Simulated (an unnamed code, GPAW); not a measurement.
## 1T-GeClBr under Sc2C(OH)2 MXene, AA': simulated STM images

Aim: Tersoff-Hamann images of 1T-GeClBr under Sc2C(OH)2 MXene, AA' at several biases.

Program: GPAW 26.7.0 and the unnamed code. Level of theory: unnamed-code plane waves; layer without images along its normal, relaxation of atoms and in-plane cell, with D3(BJ) dispersion; PAW set soft_1, in the first sound run; inputs show where later runs differ. Results are calculated unless marked as measured.

### Step 1. Set-up

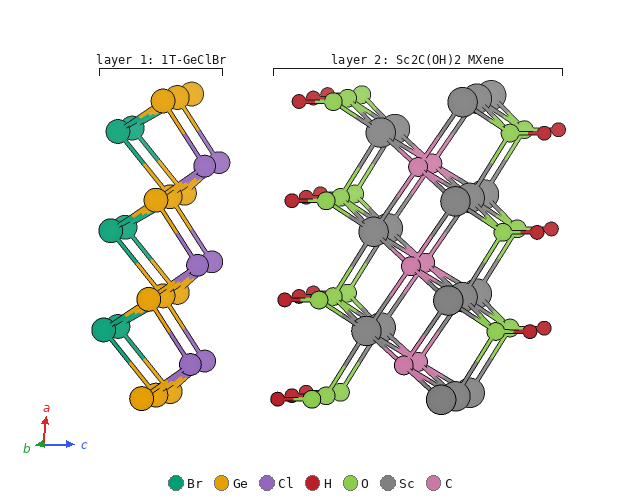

The cell as given, from the side, with the c axis across the page (bromine teal, germanium orange, chlorine purple, hydrogen red, oxygen green, scandium grey, carbon pink). 3×2×1 cells are drawn. Some periodic images of atoms are drawn too.

The cell holds 10 atoms: 1 Br, 1 Ge, 1 Cl, 2 H, 2 O, 2 Sc and 1 C. Its edges and angles: a = 3.195 Å, b = 3.195 Å, c = 28.194 Å, α = 90.0°, β = 90.0°, γ = 120.0°. Regions: layer 1: 1T-GeClBr, 3 atoms (1 Br, 1 Ge and 1 Cl); layer 2: Sc2C(OH)2 MXene, 7 atoms (2 H, 2 O, 2 Sc and 1 C). Vacuum lies along c.

### Step 2. Relaxation

The atoms are relaxed first, since the surface dipole, and with it the work function, follows the positions of the outer layers.

input.yaml reads:

```yaml
crystal:
  lattice:
    - [3.19486, 0.0, 0.0]
    - [-1.59743, 2.7668299215, 0.0]
    - [0.0, 0.0, 28.1941695135]
  atoms:
    - { symbol: Br, position: [0.6666666667, 0.3333333333, 0.2837466092] }
    - { symbol: Ge, position: [0.0, 0.0, 0.3367524057] }
    - { symbol: Cl, position: [0.3333333333, 0.6666666667, 0.3789611144] }
    - { symbol: H, position: [0.0, 0.0, 0.474725595] }
    - { symbol: O, position: [0.0, 0.0, 0.5094845547] }
    - { symbol: Sc, position: [0.6666666667, 0.3333333333, 0.5503409661] }
    - { symbol: C, position: [0.3333333333, 0.6666666667, 0.5954894929] }
    - { symbol: Sc, position: [0.0, 0.0, 0.6406380197] }
    - { symbol: O, position: [0.6666666667, 0.3333333333, 0.6814944311] }
    - { symbol: H, position: [0.6666666667, 0.3333333333, 0.7162533908] }
  periodic: [true, true, false]
kpoints:
  mp_grid: { grid: [12, 12, 1] }
hamiltonian:
  xc: pbe
  dispersion: d3bj
  pseudopotentials: { kind: paw, paw: { folder: soft_1 } }
scf:
  occupations: { method: fermi_dirac, width: 0.05 }
relax:
  f_tol: 0.01
  max_steps: 90
  cell: {}
```

Launch:

```sh
> dft run input.yaml --threads 4 --pin off --max-ram 8192MiB --backend cpu --events-out ev --progress --plain --runs-dir out
```

Numbers of over 12 decimals in the logs are rounded to 6 here.

The log of the run:

```text
Warning: crystal.periodic: the lattice vector that does not repeat stood 0.000° off the slab's normal, 28.194 Å along it as the deck builds it. The run solves the slab on a vector along the normal, 48.188 Å long, with every atom where it was (on the deck's vector they left 16.00 Å outside them, and the widest stretch free of ions among them is 2.70 Å). A fractional position that the run reports is one of the run's ce [...]
crystal.periodic: the lattice vector that does not repeat stood 0.000° off the slab's normal, 28.194 Å along it as the deck builds it. The run solves the slab on a vector along the normal, 48.188 Å long, with every atom where it was (on the deck's vector they left 16.00 Å outside them, and the widest stretch free of ions among them is 2.70 Å). A fractional position that the run reports is one of the run's cell, which [...]
Engine: dft, aarch64-unknown-linux-gnu
Pseudopotentials: kind: paw
Pseudopotential: Br, paw, valence charge 7, recommended cutoff 420 eV (normal), soft_1/Br.paw
Pseudopotential: Ge, paw, valence charge 14, recommended cutoff 420 eV (normal), soft_1/Ge.paw
Pseudopotential: Cl, paw, valence charge 7, recommended cutoff 420 eV (normal), soft_1/Cl.paw
Pseudopotential: H, paw, valence charge 1, recommended cutoff 420 eV (normal), soft_1/H.paw
Pseudopotential: O, paw, valence charge 6, recommended cutoff 420 eV (normal), soft_1/O.paw
Pseudopotential: Sc, paw, valence charge 11, recommended cutoff 420 eV (normal), soft_1/Sc.paw
Pseudopotential: C, paw, valence charge 4, recommended cutoff 420 eV (normal), soft_1/C.paw
Functional definition: PBE
  parameter kappa = 0.804
  parameter beta = 0.066725
  exchange = pbe_x(kappa = kappa, mu = beta*pi^2/3)
  correlation = pbe_c(beta = beta)
Crystal: 10 atoms, lattice volume = 425.967 Å³
Basis set: ecut = 420 eV, 8429 PW (Γ), exchange–correlation on 48×48×648 points (8 copies of the dense FFT grid, shifted against one another)
Bands: 44, of which v1, the nominal top of the filled ones, is band 34 counted from 1 (33 counted from 0)
Symmetry: 6 space group operations
Space group: P3m1 (ITA 156), of the structure as read, at distance tolerance 7.5e-5 Å
k-points: 19 of 144 (time reversal used)
Non-local potential: Br, projectors of the file, l = 0: 2, l = 1: 2, l = 2: 2
Non-local potential: Ge, projectors of the file, l = 0: 2, l = 1: 2, l = 2: 3, l = 3: 1
Non-local potential: Cl, projectors of the file, l = 0: 2, l = 1: 2, l = 2: 1
Non-local potential: H, projectors of the file, l = 0: 2, l = 1: 1
Non-local potential: O, projectors of the file, l = 0: 2, l = 1: 2, l = 2: 1
Non-local potential: Sc, projectors of the file, l = 0: 3, l = 1: 2, l = 2: 3, l = 3: 1
Non-local potential: C, projectors of the file, l = 0: 2, l = 1: 2, l = 2: 1
PAW form: soft (Blöchl's): semilocal exchange-correlation on the pseudo side does not see the compensation charge
PAW one-centre angular grid: Br, 110 points (default); XC on 64 Gauss nodes
PAW one-centre angular grid: Ge, 590 points (default); XC on 64 Gauss nodes
PAW one-centre angular grid: Cl, 110 points (default); XC on 64 Gauss nodes
PAW one-centre angular grid: H, 110 points (default); XC on 64 Gauss nodes
PAW one-centre angular grid: O, 110 points (default); XC on 64 Gauss nodes
PAW one-centre angular grid: Sc, 590 points (default); XC on 64 Gauss nodes
PAW one-centre angular grid: C, 110 points (default); XC on 64 Gauss nodes
Initial wavefunctions: pseudopotential atomic-orbital guess
Functional: x = pbe(κ = 0.804, μ = 0.219515), c = pbe(β = 0.066725)
SCF iter   1: F=—  HF=-13865.044143 eV  |F-HF|=—  |Δ(HF+E_count)|=         —  Δρ=7.17e-2  dr2=3.11e2  ethr=3.10e-3  ⟨swp⟩=12.4  Hψ=5578  notcnv=0  defer=11
preconditioner: auto → LDOS  [metal: Δε(μ)=0.074 eV  Ē_g=10.630 eV  σ=0.050 eV  W_gap=0.32  n_scr=30 (ndim 8)  ℏωp=11.1 eV  f_vac=0.683  D(μ)=1.41/eV (n_scr^D=10)  β→1.0]
SCF iter   2: F=—  HF=-14035.088874 eV  |F-HF|=—  |Δ(HF+E_count)|=    1.70e2  Δρ=2.81e-1  dr2=2.88e4  ethr=3.10e-3  ⟨swp⟩=31.0  Hψ=18232  notcnv=0  defer=70  recentre
SCF iter   3: F=—  HF=-13859.142114 eV  |F-HF|=—  |Δ(HF+E_count)|=    1.76e2  Δρ=4.79e-2  dr2=2.27e2  ethr=3.10e-3  ⟨swp⟩=21.3  Hψ=12514  notcnv=0  defer=59
SCF iter   4: F=—  HF=-13855.319448 eV  |F-HF|=—  |Δ(HF+E_count)|=    3.82e0  Δρ=3.44e-2  dr2=7.39e1  ethr=3.10e-3  ⟨swp⟩=8.1  Hψ=2539  notcnv=0  defer=74
SCF iter   5: F=—  HF=-13852.860470 eV  |F-HF|=—  |Δ(HF+E_count)|=    2.46e0  Δρ=1.22e-2  dr2=4.57e0  ethr=3.10e-3  ⟨swp⟩=10.9  Hψ=3570  notcnv=0  defer=110
SCF iter   6: F=—  HF=-13852.437166 eV  |F-HF|=—  |Δ(HF+E_count)|=   4.23e-1  Δρ=1.08e-2  dr2=2.96e0  ethr=3.10e-3  ⟨swp⟩=9.5  Hψ=2853  notcnv=0  defer=87
SCF iter   7: F=—  HF=-13851.879098 eV  |F-HF|=—  |Δ(HF+E_count)|=   5.58e-1  Δρ=5.44e-3  dr2=1.82e0  ethr=3.10e-3  ⟨swp⟩=6.1  Hψ=1773  notcnv=0  defer=62
SCF iter   8: F=—  HF=-13851.638673 eV  |F-HF|=—  |Δ(HF+E_count)|=   2.40e-1  Δρ=2.60e-3  dr2=1.80e0  ethr=2.67e-3  ⟨swp⟩=3.9  Hψ=1159  notcnv=0  defer=54
SCF iter   9: F=—  HF=-13851.609533 eV  |F-HF|=—  |Δ(HF+E_count)|=   2.91e-2  Δρ=1.84e-3  dr2=1.40e0  ethr=2.65e-3  ⟨swp⟩=4.2  Hψ=1051  notcnv=0  defer=59
SCF iter  10: F=—  HF=-13851.445857 eV  |F-HF|=—  |Δ(HF+E_count)|=   1.64e-1  Δρ=1.85e-3  dr2=7.78e-1  ethr=2.06e-3  ⟨swp⟩=4.1  Hψ=1226  notcnv=0  defer=52
SCF iter  11: F=—  HF=-13851.240352 eV  |F-HF|=—  |Δ(HF+E_count)|=   2.06e-1  Δρ=4.87e-3  dr2=6.41e-1  ethr=1.14e-3  ⟨swp⟩=10.8  Hψ=2681  notcnv=0  defer=87
SCF iter  12: F=—  HF=-13851.133969 eV  |F-HF|=—  |Δ(HF+E_count)|=   1.06e-1  Δρ=2.59e-3  dr2=1.11e-1  ethr=9.42e-4  ⟨swp⟩=7.9  Hψ=1877  notcnv=0  defer=88
SCF iter  13: F=—  HF=-13851.129460 eV  |F-HF|=—  |Δ(HF+E_count)|=   4.51e-3  Δρ=7.62e-4  dr2=8.03e-3  ethr=1.63e-4  ⟨swp⟩=7.7  Hψ=2445  notcnv=0  defer=80
SCF iter  14: F=—  HF=-13851.130089 eV  |F-HF|=—  |Δ(HF+E_count)|=   6.29e-4  Δρ=5.10e-4  dr2=5.51e-3  ethr=1.18e-5  ⟨swp⟩=5.9  Hψ=1980  notcnv=0  defer=60
SCF iter  15: F=—  HF=-13851.129473 eV  |F-HF|=—  |Δ(HF+E_count)|=   6.16e-4  Δρ=2.55e-4  dr2=3.82e-3  ethr=8.11e-6  ⟨swp⟩=4.3  Hψ=1520  notcnv=0  defer=50
SCF iter  16: F=—  HF=-13851.129492 eV  |F-HF|=—  |Δ(HF+E_count)|=   1.85e-5  Δρ=1.91e-4  dr2=5.52e-3  ethr=5.62e-6  ⟨swp⟩=4.3  Hψ=1242  notcnv=0  defer=44
SCF iter  17: F=—  HF=-13851.129331 eV  |F-HF|=—  |Δ(HF+E_count)|=   1.61e-4  Δρ=8.88e-5  dr2=1.04e-3  ethr=5.62e-6  ⟨swp⟩=3.2  Hψ=1059  notcnv=0  defer=37
SCF iter  18: F=—  HF=-13851.129287 eV  |F-HF|=—  |Δ(HF+E_count)|=   4.36e-5  Δρ=2.34e-5  dr2=5.14e-5  ethr=1.52e-6  ⟨swp⟩=2.4  Hψ=1022  notcnv=0  defer=35
[...]
relax step   7: F+E_penalty+E_count = -13855.45847672 eV  Δ(F+E_penalty+E_count) = -2.529e-3 eV  max|allowed force component| = 4.302e-2 eV/Å  Δτ_max = 0.0354 Å  P = -0.171 N/m  Ω = 477.368 Å³  energy of the carried Pulay correction = -1.838e-2 eV  fix = [c, alpha, beta]  reactions: c -0.000 N/m  (7 SCF iters, dr2 threshold 2.58e-7 eV, accepted)
relax step   8: F+E_penalty+E_count = -13855.45878588 eV  Δ(F+E_penalty+E_count) = -3.092e-4 eV  max|allowed force component| = 2.920e-2 eV/Å  Δτ_max = 0.0131 Å  P = -0.039 N/m  Ω = 477.133 Å³  energy of the carried Pulay correction = -1.830e-2 eV  fix = [c, alpha, beta]  reactions: c -0.000 N/m  (7 SCF iters, dr2 threshold 1.16e-7 eV, accepted)
relax step   9: F+E_penalty+E_count = -13855.45884106 eV  Δ(F+E_penalty+E_count) = -5.518e-5 eV  max|allowed force component| = 1.137e-2 eV/Å  Δτ_max = 0.0024 Å  P = -0.026 N/m  Ω = 477.072 Å³  energy of the carried Pulay correction = -1.828e-2 eV  fix = [c, alpha, beta]  reactions: c -0.000 N/m  (6 SCF iters, dr2 threshold 5.33e-8 eV, accepted)
relax step  10: F+E_penalty+E_count = -13855.45887411 eV  Δ(F+E_penalty+E_count) = -3.306e-5 eV  max|allowed force component| = 2.486e-3 eV/Å  Δτ_max = 0.0009 Å  P = -0.003 N/m  Ω = 476.995 Å³  energy of the carried Pulay correction = -1.825e-2 eV  fix = [c, alpha, beta]  reactions: c -0.000 N/m  (7 SCF iters, dr2 threshold 8.08e-9 eV, accepted)
relax step  11: F+E_penalty+E_count = -13855.49417833 eV  Δ(F+E_penalty+E_count) = -3.530e-2 eV  max|allowed force component| = 6.054e-3 eV/Å  Δτ_max = 0.0000 Å  P = +0.621 N/m  Ω = 476.995 Å³  fix = [c, alpha, beta]  reactions: c +0.000 N/m  stress off target by 6.21e-1 N/m on what of the cell is left free  SCF on the basis re-selected at this cell (its energy is not comparable with the rows above)  (10 SCF iters)
relax step  12: F+E_penalty+E_count = -13855.49449151 eV  Δ(F+E_penalty+E_count) = -3.132e-4 eV  max|allowed force component| = 1.111e-2 eV/Å  Δτ_max = 0.0057 Å  P = +0.114 N/m  Ω = 478.932 Å³  energy of the carried Pulay correction = -6.159e-4 eV  fix = [c, alpha, beta]  reactions: c +0.000 N/m  (5 SCF iters, dr2 threshold 1.96e-7 eV, accepted)
relax step  13: F+E_penalty+E_count = -13855.49438597 eV  Δ(F+E_penalty+E_count) = +1.055e-4 eV  max|allowed force component| = 3.235e-3 eV/Å  Δτ_max = 0.0066 Å  P = +0.006 N/m  Ω = 479.447 Å³  energy of the carried Pulay correction = -7.831e-4 eV  fix = [c, alpha, beta]  reactions: c +0.000 N/m  (8 SCF iters, dr2 threshold 7.71e-9 eV, accepted)
iter 1 solved again at ethr=7.33e-7 eV; its pass at ethr=3.10e-3 eV (dr2=4.99e-4 eV) is discarded
SCF iter   1: F=—  HF=-13855.494372 eV  |F-HF|=—  |Δ(HF+E_count)|=         —  Δρ=3.24e-5  dr2=2.83e-7  ethr=7.33e-7  ⟨swp⟩=5.4  Hψ=7939  notcnv=0  defer=1
eigensolver tolerance schedule: the retry pair's looser diagonalisation over-reported the residual by 1760.78 of it (diagonalisation noise at 0.71 of the residual, at the tolerance the schedule requests for it); recorded, not acted on — ethr = c·dr2/N_el stays at c = 1.0e-1
preconditioner: auto → LDOS  [metal: Δε(μ)=0.061 eV  Ē_g=8.842 eV  σ=0.050 eV  W_gap=0.29  n_scr=30 (ndim 8)  ℏωp=10.5 eV  f_vac=0.689  D(μ)=2.28/eV (n_scr^D=14)  β→1.0]
SCF iter   2: F=—  HF=-13855.495091 eV  |F-HF|=—  |Δ(HF+E_count)|=   7.19e-4  Δρ=6.34e-6  dr2=5.54e-7  ethr=4.16e-10  ⟨swp⟩=5.1  Hψ=3033  notcnv=0  defer=3
SCF iter   3: F=—  HF=-13855.495091 eV  |F-HF|=—  |Δ(HF+E_count)|=   8.50e-8  Δρ=2.46e-6  dr2=4.09e-8  ethr=4.16e-10  ⟨swp⟩=2.1  Hψ=1258  notcnv=0  defer=3
SCF iter   4: F=—  HF=-13855.495091 eV  |F-HF|=—  |Δ(HF+E_count)|=   4.38e-7  Δρ=1.86e-6  dr2=2.44e-8  ethr=6.02e-11  ⟨swp⟩=2.9  Hψ=1533  notcnv=0  defer=3
SCF iter   5: F=—  HF=-13855.495091 eV  |F-HF|=—  |Δ(HF+E_count)|=   3.92e-7  Δρ=7.03e-7  dr2=3.69e-9  ethr=3.58e-11  ⟨swp⟩=2.1  Hψ=1173  notcnv=0  defer=3
SCF iter   6: F=—  HF=-13855.495091 eV  |F-HF|=—  |Δ(HF+E_count)|=   3.80e-8  Δρ=1.79e-7  dr2=3.00e-10  ethr=5.42e-12  ⟨swp⟩=2.4  Hψ=1272  notcnv=0  defer=3
SCF iter   7: F=-13855.495091 eV  HF=-13855.495091 eV  |F-HF|=2.95e-10  |Δ(HF+E_count)|=   1.63e-8  Δρ=3.93e-8  dr2=1.63e-11  ethr=1.00e-12  ⟨swp⟩=7.6  Hψ=5206  notcnv=0
SCF 14 converged in 7 iterations: F = -13855.495091 eV  dr2 = 1.63e-11
relax step  14: F+E_penalty+E_count = -13855.49509132 eV  Δ(F+E_penalty+E_count) = -7.053e-4 eV  max|allowed force component| = 3.209e-3 eV/Å  Δτ_max = 0.0000 Å  P = +0.009 N/m  Ω = 479.447 Å³  fix = [c, alpha, beta]  reactions: c +0.000 N/m  stress off target by 9.33e-3 N/m on what of the cell is left free  SCF on the basis re-selected at this cell (its energy is not comparable with the rows above)  (7 SCF iters)
basis re-selected at this cell: Δ(F+E_penalty+E_count) = -7.053e-4 eV, ΔP = +0.004 N/m vs the last step (what re-selecting the basis moved, of the pressure what is left beyond the Pulay correction that the steps carried, after the strain that the cell walked since its last selection, with what the two solves' SCF thresholds leave and, on support functions, any second-order correction that the steps lacked; it is no m [...]
SCF converged after 7 iterations
Free energy (F): -13855.495091 eV
Harris-Foulkes:  -13855.495091 eV  (|F-HF|=2.95e-10)
Internal energy: -13855.476391 eV  (E = F + TS)
E sigma→0 (E₀):  -13855.485741 eV
Entropy (-TS):   -0.018700 eV (-1.870 meV/atom)
Fermi energy:    -2.901904 eV
--- Per-component energies (eV) ---
  E_band       = -1289.179239
  E_kinetic    = 1240.679535
  E_local      = -323727.769116  (includes V_loc(G=0)·N_el)
  E_nonlocal   = 704.645478
  E_hartree    = 160990.847723
  E_xc         = -758.128010
  E_vxc        = -767.720219  (∫ρ·V_xc dr)
  E_paw        = -7382.649061  (= ΣΔE_a)
  E_vpaw       = -720.709654  (= ΣTr[D̂ρ^β])
  E_aug_tail   = -0.000228  (compensation charges beyond the density's cutoff)
  E_ewald      = 155078.708350
  E_disp       = -1.811062  (pairwise vdW)
  E_smearing   = -0.018700  (= −TS)
  E_closure    = -0.000000  (closes the sum)
  Σ components = -13855.495091   (vs F -13855.495091, Δ=0.00e0)
--- Forces (eV/Å), atoms counted from 1 ---
  atom   1  Br     0.00000000    -0.00000000     0.00040360
  atom   2  Ge    -0.00000000    -0.00000000    -0.00312444
  atom   3  Cl     0.00000000     0.00000000     0.00320886
  atom   4  H      0.00000000     0.00000000    -0.00040046
  atom   5  O      0.00000000     0.00000000     0.00004963
  atom   6  Sc    -0.00000000    -0.00000000     0.00067559
  atom   7  C     -0.00000000    -0.00000000     0.00115652
  atom   8  Sc     0.00000000     0.00000000    -0.00176792
  atom   9  O     -0.00000000    -0.00000000    -0.00108755
  atom  10  H     -0.00000000    -0.00000000     0.00088399
  max |Σ_I F_I| component: 2.18e-6 eV/Å
--- 2D stress c σ (N/m, compression-positive) ---
        0.009325       0.000000      -0.000000
        0.000000       0.009325       0.000000
       -0.000000       0.000000       0.000000
  P = ½ c Tr σ = 0.0093 N/m
--- Relaxed structure (12 steps of the walk, 12 accepted, 2 SCFs on fresh bases) ---
  F+E_penalty+E_count = -13855.49509132 eV   max|allowed force component| = 3.209e-3 eV/Å   (the final SCF, on the basis selected at the relaxed cell)
  cell:  # Å, volume = 479.4467 Å³
    - [3.389486, 0, 0]
    - [-1.694743, 2.935381, 0]
    - [0, 0, 48.188339]
  atoms:
    - { symbol: Br, position: [0.666667, 0.333333, 0.158990] }
    - { symbol: Ge, position: [1.0519730743654227e-17, -2.3868744790854186e-18, 0.199067] }
    - { symbol: Cl, position: [0.333333, 0.666667, 0.237322] }
    - { symbol: H, position: [3.3813548167012187e-18, -4.426410458214894e-18, 0.276628] }
    - { symbol: O, position: [3.0814217030489975e-18, -4.512105633544109e-18, 0.296832] }
    - { symbol: Sc, position: [0.666667, 0.333333, 0.320059] }
    - { symbol: C, position: [0.333333, 0.666667, 0.346890] }
    - { symbol: Sc, position: [8.552873231207349e-19, -5.148144027809305e-18, 0.372581] }
    - { symbol: O, position: [0.666667, 0.333333, 0.397583] }
    - { symbol: H, position: [0.666667, 0.333333, 0.417691] }
```

It took 2.7 min on 4 threads of Arm Neoverse V1, shared host; peak memory 1.1 GiB.

Step by step:

```csv
step,energy less that of the first step (eV),largest force component (eV/Å),volume (Å³)
1,0.0000,6.6824,425.97
2,-2.6961,4.2191,444.05
3,-3.9022,1.8257,456.25
4,-4.2917,0.4597,470.79
5,-4.3263,0.1889,476.61
6,-4.3266,0.0643,478.95
7,-4.3291,0.0430,477.37
8,-4.3294,0.0292,477.13
9,-4.3295,0.0114,477.07
10,-4.3295,0.0025,477.00
11*,-4.3648,0.0061,477.00
12,-4.3651,0.0111,478.93
13,-4.3650,0.0032,479.45
14*,-4.3657,0.0032,479.45
```

Relaxation steps marked * repeat the geometry before them on a plane-wave basis chosen anew for their cell, so energy and pressure can jump there.

Forces are held to the 6 operations that the run works with; a distortion that breaks them can't arise in this run.

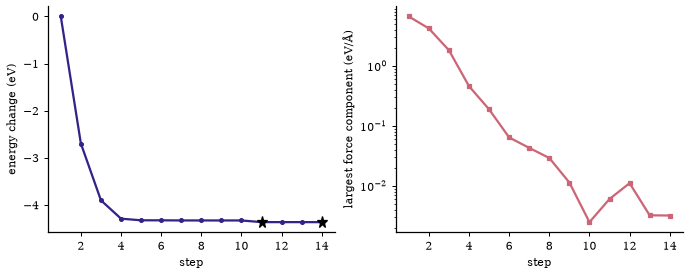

Energy and largest force along the relaxation. Stars mark steps on a basis chosen anew.

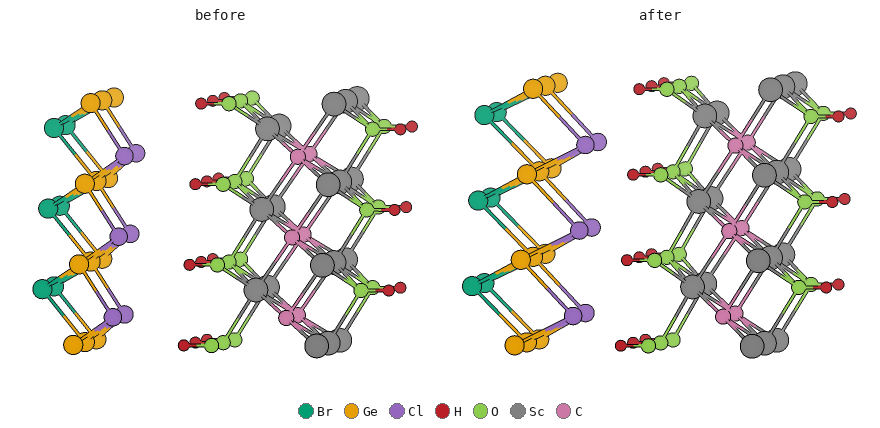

Before and after, at one scale.

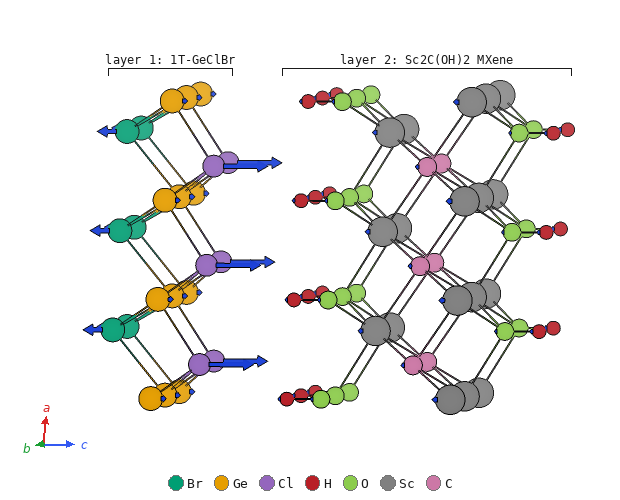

Displacements in the relaxation, exaggerated, measured against the changing cell; the longest in the cell stands for 0.75 Å. 3×2×1 cells are drawn. Some periodic images of atoms are drawn too.

```csv
cell as run,before,after,change
a (Å),3.195,3.389,+6.1 %
b (Å),3.195,3.389,+6.1 %
```

The atoms that moved most (Å, along periodic axes as changes of fractional coordinates times the final cell, across vacuum about the mean position):

| atom | dx | dy | dz | length |
| --- | --- | --- | --- | --- |
| Cl3 | 0.000 | 0.000 | 0.752 | 0.752 |
| Br1 | 0.000 | 0.000 | -0.339 | 0.339 |
| Sc8 | 0.000 | 0.000 | -0.108 | 0.108 |
| Ge2 | 0.000 | 0.000 | 0.098 | 0.098 |
| Sc6 | 0.000 | 0.000 | -0.093 | 0.093 |
| C7 | 0.000 | 0.000 | -0.073 | 0.073 |
| H10 | 0.000 | 0.000 | -0.066 | 0.066 |
| O5 | 0.000 | 0.000 | -0.061 | 0.061 |

The relaxed structure:

```cif
data_structure
_symmetry_space_group_name_H-M 'P 1'
_symmetry_Int_Tables_number 1
_cell_length_a 3.3895
_cell_length_b 3.3895
_cell_length_c 48.1883
_cell_angle_alpha 90.000
_cell_angle_beta 90.000
_cell_angle_gamma 120.000
_cell_volume 479.45
loop_
_atom_site_label
_atom_site_type_symbol
_atom_site_fract_x
_atom_site_fract_y
_atom_site_fract_z
_atom_site_occupancy
Br1 Br 0.66667 0.33333 0.15899 1
Ge2 Ge 0.00000 0.00000 0.19907 1
Cl3 Cl 0.33333 0.66667 0.23732 1
H4 H 0.00000 0.00000 0.27663 1
O5 O 0.00000 0.00000 0.29683 1
Sc6 Sc 0.66667 0.33333 0.32006 1
C7 C 0.33333 0.66667 0.34689 1
Sc8 Sc 0.00000 0.00000 0.37258 1
O9 O 0.66667 0.33333 0.39758 1
H10 H 0.66667 0.33333 0.41769 1
```

Numbers from this step:

* free energy: -13855.4951 eV
* smearing term TS: 0.01870 eV
* symmetry operations: 6

The relaxation lowered the energy of the cell by 4.37 eV.

(Part 1 of 3 ends here.)

[Logs are printed without paths, hosts, clocks, repeated set-up lines and the standing remarks that a program may print on its own settings, such as how far it seeks lower states.]

[Hosts, paths, dates, database ids (printed as entryN), source tags and the programs' standing remarks are cut or masked in the printed files.]
